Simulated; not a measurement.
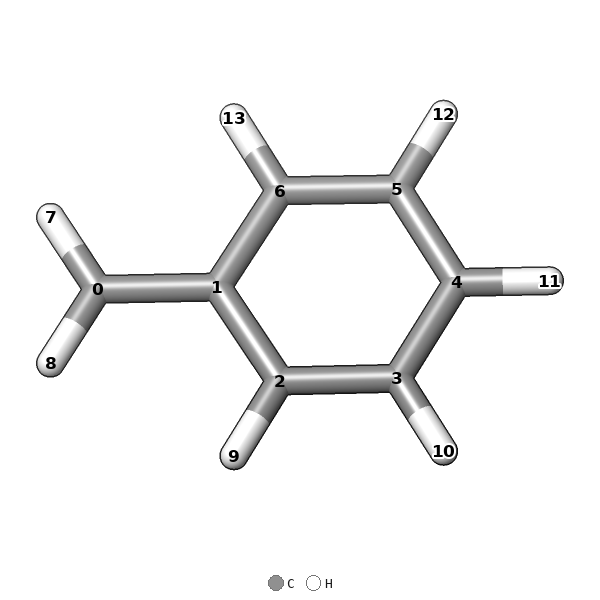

Starting geometry of the run. Atoms are numbered from 0, in the order of the input.

Input file:

```yaml
crystal:
  periodic: [false, false, false]
  atoms:
    - {symbol: C, position_ang: [-0.002145, -1.388164, 1.851363]}
    - {symbol: C, position_ang: [-0.000886, -0.548339, 0.731274]}
    - {symbol: C, position_ang: [0.765999, -0.856428, -0.418920]}
    - {symbol: C, position_ang: [0.763686, -0.026731, -1.518043]}
    - {symbol: C, position_ang: [0.001810, 1.139959, -1.520281]}
    - {symbol: C, position_ang: [-0.761463, 1.465555, -0.400895]}
    - {symbol: C, position_ang: [-0.766406, 0.642957, 0.703542]}
    - {symbol: H, position_ang: [-0.590340, -1.147339, 2.727613]}
    - {symbol: H, position_ang: [0.585073, -2.297407, 1.866608]}
    - {symbol: H, position_ang: [1.360722, -1.763644, -0.421779]}
    - {symbol: H, position_ang: [1.358876, -0.283536, -2.387195]}
    - {symbol: H, position_ang: [0.002894, 1.790004, -2.387130]}
    - {symbol: H, position_ang: [-1.355652, 2.372507, -0.398844]}
    - {symbol: H, position_ang: [-1.362178, 0.900587, 1.572696]}
basis:
  gaussian: {orbitals: def2-SVP}
magnetization: {spin_polarized: false, initial_magnetization: 1}
hamiltonian: {xc: {name: r2SCAN}, dispersion: rvv10}
md: {timestep: 0.5 fs, n_steps: 50, ensemble: nvt_langevin, temperature: 300, initial_velocities: maxwell_boltzmann, friction: 0.01, seed: 904}
```

It was started with:

```sh
dft run in.yaml --threads 2 --pin off --events-out ev --progress --plain --max-ram 32768MiB --backend cpu
```

Output (its end):

```
mean field -7359.78822416 eV, -270.4672285942 hartree, gradient 1.3e-5 eV, S^2 0.750000; 1 other end points of the search recorded, 0 dependent functions left out
the calculation of the forces begins
reference -7359.78823576 eV, -270.4672290207 hartree; 25, 24 occupied and 108, 109 virtual orbitals, 1512 factors
md step    50: t =    25.00 fs  T =   177.7 K  F+E_penalty+E_count = -7359.78822416 eV  E_kin = 0.321632 eV  (59 SCF iters)
Total energy: -7359.78823576 eV, -270.4672290207 hartree
Atom 0 at    -0.028235    -1.422692     1.873387 Å, force    -0.053448     0.047759    -0.278350 eV/Å
Atom 1 at    -0.056352    -0.593509     0.704984 Å, force     0.888663    -1.415288     0.418042 eV/Å
Atom 2 at     0.690796    -0.934543    -0.455455 Å, force     1.151952    -1.015218     0.001805 eV/Å
Atom 3 at     0.802044    -0.034983    -1.534526 Å, force    -0.708245    -0.201244     0.309134 eV/Å
Atom 4 at     0.048088     1.194061    -1.486955 Å, force     0.981211    -0.881715     0.742815 eV/Å
Atom 5 at    -0.653224     1.546188    -0.318603 Å, force    -0.472663    -0.320043     0.383589 eV/Å
Atom 6 at    -0.706677     0.618034     0.746273 Å, force    -0.879863     2.205708    -0.112739 eV/Å
Atom 7 at    -0.445232    -1.069143     2.817770 Å, force    -0.132685     0.022292    -0.018971 eV/Å
Atom 8 at     0.446725    -2.403477     1.873451 Å, force     0.101927    -0.065858    -0.085359 eV/Å
Atom 9 at     1.278025    -1.930893    -0.326771 Å, force    -0.823511     1.662806    -0.843572 eV/Å
Atom 10 at     1.434744    -0.310303    -2.415538 Å, force    -0.520239     0.360085     0.580821 eV/Å
Atom 11 at     0.153420     1.908162    -2.287990 Å, force    -0.058772     0.307787    -0.523616 eV/Å
Atom 12 at    -1.193315     2.527213    -0.198349 Å, force     0.557621    -0.861438    -0.330463 eV/Å
Atom 13 at    -1.227945     0.867078     1.682944 Å, force    -0.031948     0.154365    -0.243136 eV/Å
Dipole moment:     0.036717     0.030100     0.032700 e Å
```

Self-consistency was reached.

The calculation behind this (14 atoms in its input) took 8.3 min on 2 threads of AMD EPYC 7R13. The host was shared, and the program was a development build.
